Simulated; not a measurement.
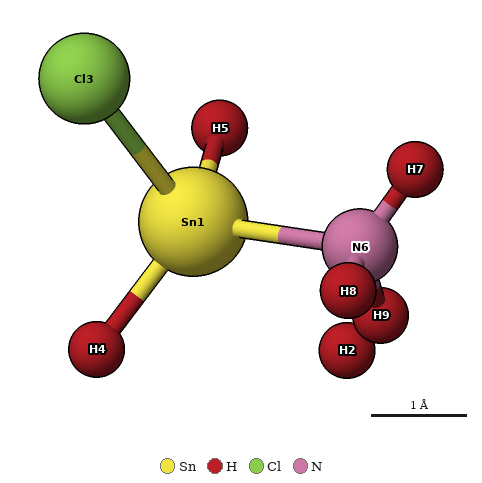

Figure 1. The starting structure (ball-and-stick view, seen at a tilt; atoms are numbered from 1 in the order of the input). Sticks mark near contacts. Bond lengths as drawn: Cl–Sn 2.40 Å, H–N 1.01 to 1.27 Å, H–Sn 1.69 Å and N–Sn 2.15 Å.

## SnNH$_{6}$Cl: molecular dynamics (part 1 of 3)

System: SnNH$_{6}$Cl.
Method: RHF/def2-SVP.

It belongs to a series of runs on one base structure; here: dynamics from the highest image of the converged band. Figures and captions count atoms from 1; the log counts them from 0 in places.

**Input**
```yaml
crystal:
  periodic: [false, false, false]
  atoms:
    - { symbol: Sn, position_ang: [0.230595, 0.257261, -0.155364] }
    - { symbol: H, position_ang: [-0.75588, 0.733512, 1.805203] }
    - { symbol: Cl, position_ang: [1.892872, 0.280632, -1.892669] }
    - { symbol: H, position_ang: [-1.063918, 1.023528, -0.916672] }
    - { symbol: H, position_ang: [0.265918, -1.358036, 0.326587] }
    - { symbol: "N", position_ang: [1.268774, 1.545594, 1.209717] }
    - { symbol: H, position_ang: [2.136339, 1.200737, 1.59405] }
    - { symbol: H, position_ang: [1.408514, 2.501585, 0.91858] }
    - { symbol: H, position_ang: [0.185686, 1.258087, 1.815969] }
basis:
  gaussian: { orbitals: def2-SVP }
hamiltonian:
  xc: hf
md:
  timestep: 0.5
  n_steps: 200
  ensemble: nve
  temperature: 100.0
  initial_velocities: maxwell_boltzmann
  seed: 7143
```

Launched with:
```bash
dft run input.yaml --threads 1 --pin off --max-ram 2048MiB --backend cpu --events-out ev --progress --plain --runs-dir out
```

**The program's output**
```
Engine: dft, aarch64-unknown-linux-gnu
Functional definition: HF
  exchange = exact_x
  correlation = 0
1024 factors; integrals over basis functions are off by at most 4.1e-4 eV
mean field evaluation 1: about -19876.6068 eV, gradient 2.8e1 eV
mean field evaluation 2: about -19876.7071 eV, gradient 2.8e1 eV
mean field evaluation 4: about -19878.7972 eV, gradient 2.6e0 eV
mean field evaluation 8: about -19878.8246 eV, gradient 1.1e-1 eV
mean field -19878.82465970 eV, -730.5333318925 hartree, gradient 1.8e-5 eV, S^2 0.000000; 0 other end points of the search recorded, 0 dependent functions left out
the calculation of the forces begins
reference -19878.82465970 eV, -730.5333318925 hartree; 26, 26 occupied and 62, 62 virtual orbitals, 1024 factors
md step     0: t =     0.00 fs  T =   100.0 K  F+E_penalty+E_count = -19878.82465970 eV  E_kin = 0.090482 eV  conserved = -19878.73417770 eV  (38 SCF iters)
these checks for a lower state are left out or cut short: starts, cluster_reference, orbital_swaps, neighbouring_geometries, increment
1024 factors; integrals over basis functions are off by at most 4.2e-4 eV
mean field evaluation 16: about -19878.8225 eV, gradient 8.6e-1 eV
mean field -19878.82337197 eV, -730.5332845693 hartree, gradient 1.1e-5 eV, S^2 0.000000; 0 other end points of the search recorded, 0 dependent functions left out
the calculation of the forces begins
reference -19878.82337197 eV, -730.5332845693 hartree; 26, 26 occupied and 62, 62 virtual orbitals, 1024 factors
md step     1: t =     0.50 fs  T =    98.6 K  F+E_penalty+E_count = -19878.82337197 eV  E_kin = 0.089217 eV  conserved = -19878.73415478 eV  (27 SCF iters)
[... from here on the SCF iterations and repeated set-up lines of each step are left out, up to the last step ...]
md step     2: t =     1.00 fs  T =    94.8 K  F+E_penalty+E_count = -19878.81986664 eV  E_kin = 0.085772 eV  conserved = -19878.73409508 eV  (28 SCF iters)
md step     3: t =     1.50 fs  T =    89.6 K  F+E_penalty+E_count = -19878.81507700 eV  E_kin = 0.081061 eV  conserved = -19878.73401648 eV  (28 SCF iters)
md step     4: t =     2.00 fs  T =    84.3 K  F+E_penalty+E_count = -19878.81023987 eV  E_kin = 0.076302 eV  conserved = -19878.73393815 eV  (27 SCF iters)
md step     5: t =     2.50 fs  T =    80.4 K  F+E_penalty+E_count = -19878.80659677 eV  E_kin = 0.072723 eV  conserved = -19878.73387328 eV  (27 SCF iters)
md step     6: t =     3.00 fs  T =    78.9 K  F+E_penalty+E_count = -19878.80518492 eV  E_kin = 0.071360 eV  conserved = -19878.73382527 eV  (27 SCF iters)
md step     7: t =     3.50 fs  T =    80.7 K  F+E_penalty+E_count = -19878.80678463 eV  E_kin = 0.072998 eV  conserved = -19878.73378673 eV  (27 SCF iters)
md step     8: t =     4.00 fs  T =    86.5 K  F+E_penalty+E_count = -19878.81203799 eV  E_kin = 0.078296 eV  conserved = -19878.73374212 eV  (27 SCF iters)
md step     9: t =     4.50 fs  T =    97.3 K  F+E_penalty+E_count = -19878.82169624 eV  E_kin = 0.088022 eV  conserved = -19878.73367436 eV  (27 SCF iters)
md step    10: t =     5.00 fs  T =   114.2 K  F+E_penalty+E_count = -19878.83689476 eV  E_kin = 0.103322 eV  conserved = -19878.73357315 eV  (27 SCF iters)
md step    11: t =     5.50 fs  T =   139.1 K  F+E_penalty+E_count = -19878.85931466 eV  E_kin = 0.125868 eV  conserved = -19878.73344701 eV  (34 SCF iters)
md step    12: t =     6.00 fs  T =   174.3 K  F+E_penalty+E_count = -19878.89107009 eV  E_kin = 0.157739 eV  conserved = -19878.73333106 eV  (35 SCF iters)
md step    13: t =     6.50 fs  T =   222.0 K  F+E_penalty+E_count = -19878.93420429 eV  E_kin = 0.200913 eV  conserved = -19878.73329124 eV  (34 SCF iters)
md step    14: t =     7.00 fs  T =   283.3 K  F+E_penalty+E_count = -19878.98975039 eV  E_kin = 0.256330 eV  conserved = -19878.73342023 eV  (33 SCF iters)
md step    15: t =     7.50 fs  T =   356.6 K  F+E_penalty+E_count = -19879.05643983 eV  E_kin = 0.322624 eV  conserved = -19878.73381603 eV  (33 SCF iters)
md step    16: t =     8.00 fs  T =   436.4 K  F+E_penalty+E_count = -19879.12941069 eV  E_kin = 0.394891 eV  conserved = -19878.73451945 eV  (31 SCF iters)
md step    17: t =     8.50 fs  T =   513.3 K  F+E_penalty+E_count = -19879.19985301 eV  E_kin = 0.464460 eV  conserved = -19878.73539302 eV  (32 SCF iters)
md step    18: t =     9.00 fs  T =   576.1 K  F+E_penalty+E_count = -19879.25728658 eV  E_kin = 0.521281 eV  conserved = -19878.73600556 eV  (31 SCF iters)
md step    19: t =     9.50 fs  T =   619.0 K  F+E_penalty+E_count = -19879.29585981 eV  E_kin = 0.560110 eV  conserved = -19878.73574980 eV  (32 SCF iters)
md step    20: t =    10.00 fs  T =   649.9 K  F+E_penalty+E_count = -19879.32246876 eV  E_kin = 0.588030 eV  conserved = -19878.73443907 eV  (31 SCF iters)
md step    21: t =    10.50 fs  T =   690.9 K  F+E_penalty+E_count = -19879.35812593 eV  E_kin = 0.625142 eV  conserved = -19878.73298431 eV  (32 SCF iters)
md step    22: t =    11.00 fs  T =   764.0 K  F+E_penalty+E_count = -19879.42417648 eV  E_kin = 0.691273 eV  conserved = -19878.73290364 eV  (32 SCF iters)
md step    23: t =    11.50 fs  T =   869.5 K  F+E_penalty+E_count = -19879.52136706 eV  E_kin = 0.786783 eV  conserved = -19878.73458390 eV  (32 SCF iters)
md step    24: t =    12.00 fs  T =   981.8 K  F+E_penalty+E_count = -19879.62501653 eV  E_kin = 0.888307 eV  conserved = -19878.73670912 eV  (35 SCF iters)
md step    25: t =    12.50 fs  T =  1067.3 K  F+E_penalty+E_count = -19879.70348708 eV  E_kin = 0.965678 eV  conserved = -19878.73780883 eV  (32 SCF iters)
md step    26: t =    13.00 fs  T =  1107.3 K  F+E_penalty+E_count = -19879.73948355 eV  E_kin = 1.001934 eV  conserved = -19878.73754924 eV  (32 SCF iters)
md step    27: t =    13.50 fs  T =  1104.6 K  F+E_penalty+E_count = -19879.73593780 eV  E_kin = 0.999463 eV  conserved = -19878.73647491 eV  (32 SCF iters)
md step    28: t =    14.00 fs  T =  1075.9 K  F+E_penalty+E_count = -19879.70876304 eV  E_kin = 0.973516 eV  conserved = -19878.73524690 eV  (32 SCF iters)
md step    29: t =    14.50 fs  T =  1041.9 K  F+E_penalty+E_count = -19879.67699088 eV  E_kin = 0.942718 eV  conserved = -19878.73427297 eV  (32 SCF iters)
md step    30: t =    15.00 fs  T =  1019.5 K  F+E_penalty+E_count = -19879.65617840 eV  E_kin = 0.922467 eV  conserved = -19878.73371166 eV  (34 SCF iters)
md step    31: t =    15.50 fs  T =  1018.9 K  F+E_penalty+E_count = -19879.65552851 eV  E_kin = 0.921941 eV  conserved = -19878.73358793 eV  (33 SCF iters)
md step    32: t =    16.00 fs  T =  1042.5 K  F+E_penalty+E_count = -19879.67720328 eV  E_kin = 0.943318 eV  conserved = -19878.73388494 eV  (32 SCF iters)
md step    33: t =    16.50 fs  T =  1085.2 K  F+E_penalty+E_count = -19879.71650325 eV  E_kin = 0.981926 eV  conserved = -19878.73457685 eV  (33 SCF iters)
md step    34: t =    17.00 fs  T =  1134.8 K  F+E_penalty+E_count = -19879.76242487 eV  E_kin = 1.026828 eV  conserved = -19878.73559723 eV  (33 SCF iters)
md step    35: t =    17.50 fs  T =  1174.1 K  F+E_penalty+E_count = -19879.79908255 eV  E_kin = 1.062340 eV  conserved = -19878.73674239 eV  (32 SCF iters)
md step    36: t =    18.00 fs  T =  1184.6 K  F+E_penalty+E_count = -19879.80941424 eV  E_kin = 1.071866 eV  conserved = -19878.73754811 eV  (33 SCF iters)
md step    37: t =    18.50 fs  T =  1155.4 K  F+E_penalty+E_count = -19879.78270983 eV  E_kin = 1.045387 eV  conserved = -19878.73732332 eV  (33 SCF iters)
md step    38: t =    19.00 fs  T =  1093.2 K  F+E_penalty+E_count = -19879.72479042 eV  E_kin = 0.989144 eV  conserved = -19878.73564593 eV  (33 SCF iters)
md step    39: t =    19.50 fs  T =  1027.6 K  F+E_penalty+E_count = -19879.66299227 eV  E_kin = 0.929760 eV  conserved = -19878.73323212 eV  (33 SCF iters)
md step    40: t =    20.00 fs  T =   997.1 K  F+E_penalty+E_count = -19879.63417560 eV  E_kin = 0.902222 eV  conserved = -19878.73195322 eV  (33 SCF iters)
md step    41: t =    20.50 fs  T =  1021.6 K  F+E_penalty+E_count = -19879.65736140 eV  E_kin = 0.924337 eV  conserved = -19878.73302467 eV  (34 SCF iters)
md step    42: t =    21.00 fs  T =  1084.4 K  F+E_penalty+E_count = -19879.71662170 eV  E_kin = 0.981142 eV  conserved = -19878.73547942 eV  (32 SCF iters)
md step    43: t =    21.50 fs  T =  1146.3 K  F+E_penalty+E_count = -19879.77457873 eV  E_kin = 1.037209 eV  conserved = -19878.73737001 eV  (32 SCF iters)
md step    44: t =    22.00 fs  T =  1174.7 K  F+E_penalty+E_count = -19879.80063759 eV  E_kin = 1.062879 eV  conserved = -19878.73775870 eV  (33 SCF iters)
md step    45: t =    22.50 fs  T =  1159.6 K  F+E_penalty+E_count = -19879.78617701 eV  E_kin = 1.049211 eV  conserved = -19878.73696600 eV  (33 SCF iters)
md step    46: t =    23.00 fs  T =  1111.3 K  F+E_penalty+E_count = -19879.74127535 eV  E_kin = 1.005552 eV  conserved = -19878.73572331 eV  (35 SCF iters)
md step    47: t =    23.50 fs  T =  1049.4 K  F+E_penalty+E_count = -19879.68412704 eV  E_kin = 0.949546 eV  conserved = -19878.73458080 eV  (34 SCF iters)
md step    48: t =    24.00 fs  T =   993.0 K  F+E_penalty+E_count = -19879.63228304 eV  E_kin = 0.898475 eV  conserved = -19878.73380792 eV  (34 SCF iters)
md step    49: t =    24.50 fs  T =   955.4 K  F+E_penalty+E_count = -19879.59793393 eV  E_kin = 0.864437 eV  conserved = -19878.73349708 eV  (34 SCF iters)
md step    50: t =    25.00 fs  T =   942.1 K  F+E_penalty+E_count = -19879.58605643 eV  E_kin = 0.852388 eV  conserved = -19878.73366795 eV  (34 SCF iters)
md step    51: t =    25.50 fs  T =   950.1 K  F+E_penalty+E_count = -19879.59394710 eV  E_kin = 0.859636 eV  conserved = -19878.73431105 eV  (36 SCF iters)
md step    52: t =    26.00 fs  T =   968.3 K  F+E_penalty+E_count = -19879.61150817 eV  E_kin = 0.876154 eV  conserved = -19878.73535430 eV  (36 SCF iters)
md step    53: t =    26.50 fs  T =   979.5 K  F+E_penalty+E_count = -19879.62278998 eV  E_kin = 0.886236 eV  conserved = -19878.73655352 eV  (37 SCF iters)
md step    54: t =    27.00 fs  T =   964.8 K  F+E_penalty+E_count = -19879.61036891 eV  E_kin = 0.873007 eV  conserved = -19878.73736150 eV  (38 SCF iters)
md step    55: t =    27.50 fs  T =   914.1 K  F+E_penalty+E_count = -19879.56409752 eV  E_kin = 0.827085 eV  conserved = -19878.73701203 eV  (36 SCF iters)
md step    56: t =    28.00 fs  T =   836.6 K  F+E_penalty+E_count = -19879.49216229 eV  E_kin = 0.757006 eV  conserved = -19878.73515632 eV  (37 SCF iters)
md step    57: t =    28.50 fs  T =   764.6 K  F+E_penalty+E_count = -19879.42463305 eV  E_kin = 0.691844 eV  conserved = -19878.73278939 eV  (38 SCF iters)
md step    58: t =    29.00 fs  T =   735.5 K  F+E_penalty+E_count = -19879.39739557 eV  E_kin = 0.665464 eV  conserved = -19878.73193207 eV  (38 SCF iters)
md step    59: t =    29.50 fs  T =   762.1 K  F+E_penalty+E_count = -19879.42302254 eV  E_kin = 0.689590 eV  conserved = -19878.73343265 eV  (37 SCF iters)
md step    60: t =    30.00 fs  T =   821.4 K  F+E_penalty+E_count = -19879.47904402 eV  E_kin = 0.743214 eV  conserved = -19878.73582991 eV  (37 SCF iters)
md step    61: t =    30.50 fs  T =   874.6 K  F+E_penalty+E_count = -19879.52852850 eV  E_kin = 0.791332 eV  conserved = -19878.73719685 eV  (37 SCF iters)
md step    62: t =    31.00 fs  T =   896.7 K  F+E_penalty+E_count = -19879.54839720 eV  E_kin = 0.811393 eV  conserved = -19878.73700378 eV  (35 SCF iters)
md step    63: t =    31.50 fs  T =   887.5 K  F+E_penalty+E_count = -19879.53887997 eV  E_kin = 0.802984 eV  conserved = -19878.73589579 eV  (37 SCF iters)
md step    64: t =    32.00 fs  T =   862.6 K  F+E_penalty+E_count = -19879.51520205 eV  E_kin = 0.780522 eV  conserved = -19878.73467968 eV  (38 SCF iters)
md step    65: t =    32.50 fs  T =   841.8 K  F+E_penalty+E_count = -19879.49550637 eV  E_kin = 0.761690 eV  conserved = -19878.73381601 eV  (39 SCF iters)
md step    66: t =    33.00 fs  T =   839.7 K  F+E_penalty+E_count = -19879.49325150 eV  E_kin = 0.759822 eV  conserved = -19878.73342942 eV  (41 SCF iters)
md step    67: t =    33.50 fs  T =   863.3 K  F+E_penalty+E_count = -19879.51465759 eV  E_kin = 0.781169 eV  conserved = -19878.73348829 eV  (39 SCF iters)
md step    68: t =    34.00 fs  T =   911.6 K  F+E_penalty+E_count = -19879.55881898 eV  E_kin = 0.824878 eV  conserved = -19878.73394062 eV  (39 SCF iters)
md step    69: t =    34.50 fs  T =   976.7 K  F+E_penalty+E_count = -19879.61846561 eV  E_kin = 0.883719 eV  conserved = -19878.73474663 eV  (39 SCF iters)
md step    70: t =    35.00 fs  T =  1044.5 K  F+E_penalty+E_count = -19879.68085920 eV  E_kin = 0.945055 eV  conserved = -19878.73580411 eV  (38 SCF iters)
md step    71: t =    35.50 fs  T =  1097.5 K  F+E_penalty+E_count = -19879.72988406 eV  E_kin = 0.993076 eV  conserved = -19878.73680779 eV  (39 SCF iters)
md step    72: t =    36.00 fs  T =  1120.7 K  F+E_penalty+E_count = -19879.75124095 eV  E_kin = 1.014063 eV  conserved = -19878.73717843 eV  (39 SCF iters)
md step    73: t =    36.50 fs  T =  1110.7 K  F+E_penalty+E_count = -19879.74132057 eV  E_kin = 1.004996 eV  conserved = -19878.73632467 eV  (39 SCF iters)
md step    74: t =    37.00 fs  T =  1084.0 K  F+E_penalty+E_count = -19879.71521148 eV  E_kin = 0.980822 eV  conserved = -19878.73438966 eV  (38 SCF iters)
md step    75: t =    37.50 fs  T =  1072.5 K  F+E_penalty+E_count = -19879.70318013 eV  E_kin = 0.970456 eV  conserved = -19878.73272447 eV  (36 SCF iters)
md step    76: t =    38.00 fs  T =  1102.2 K  F+E_penalty+E_count = -19879.73017232 eV  E_kin = 0.997301 eV  conserved = -19878.73287146 eV  (36 SCF iters)
md step    77: t =    38.50 fs  T =  1170.7 K  F+E_penalty+E_count = -19879.79396834 eV  E_kin = 1.059250 eV  conserved = -19878.73471881 eV  (36 SCF iters)
md step    78: t =    39.00 fs  T =  1249.0 K  F+E_penalty+E_count = -19879.86674136 eV  E_kin = 1.130102 eV  conserved = -19878.73663970 eV  (36 SCF iters)
md step    79: t =    39.50 fs  T =  1305.0 K  F+E_penalty+E_count = -19879.91821014 eV  E_kin = 1.180828 eV  conserved = -19878.73738239 eV  (36 SCF iters)
md step    80: t =    40.00 fs  T =  1323.8 K  F+E_penalty+E_count = -19879.93472973 eV  E_kin = 1.197779 eV  conserved = -19878.73695106 eV  (35 SCF iters)
md step    81: t =    40.50 fs  T =  1309.3 K  F+E_penalty+E_count = -19879.92071333 eV  E_kin = 1.184713 eV  conserved = -19878.73600038 eV  (36 SCF iters)
md step    82: t =    41.00 fs  T =  1276.0 K  F+E_penalty+E_count = -19879.88961218 eV  E_kin = 1.154522 eV  conserved = -19878.73509013 eV  (35 SCF iters)
md step    83: t =    41.50 fs  T =  1238.7 K  F+E_penalty+E_count = -19879.85528346 eV  E_kin = 1.120828 eV  conserved = -19878.73445584 eV  (35 SCF iters)
md step    84: t =    42.00 fs  T =  1208.8 K  F+E_penalty+E_count = -19879.82782503 eV  E_kin = 1.093704 eV  conserved = -19878.73412116 eV  (36 SCF iters)
md step    85: t =    42.50 fs  T =  1192.1 K  F+E_penalty+E_count = -19879.81270506 eV  E_kin = 1.078641 eV  conserved = -19878.73406386 eV  (36 SCF iters)
md step    86: t =    43.00 fs  T =  1189.8 K  F+E_penalty+E_count = -19879.81086330 eV  E_kin = 1.076566 eV  conserved = -19878.73429682 eV  (36 SCF iters)
md step    87: t =    43.50 fs  T =  1197.7 K  F+E_penalty+E_count = -19879.81856420 eV  E_kin = 1.083722 eV  conserved = -19878.73484204 eV  (36 SCF iters)
md step    88: t =    44.00 fs  T =  1206.6 K  F+E_penalty+E_count = -19879.82735803 eV  E_kin = 1.091734 eV  conserved = -19878.73562391 eV  (36 SCF iters)
md step    89: t =    44.50 fs  T =  1203.9 K  F+E_penalty+E_count = -19879.82569453 eV  E_kin = 1.089348 eV  conserved = -19878.73634692 eV  (36 SCF iters)
md step    90: t =    45.00 fs  T =  1179.7 K  F+E_penalty+E_count = -19879.80388563 eV  E_kin = 1.067432 eV  conserved = -19878.73645399 eV  (36 SCF iters)
```

The run behind this (9 atoms in its input) needed 7.4 min (wall time) on one thread of Arm Neoverse V1, with a peak memory of 0.17 GiB. The host was shared with other jobs. The program was a development build.
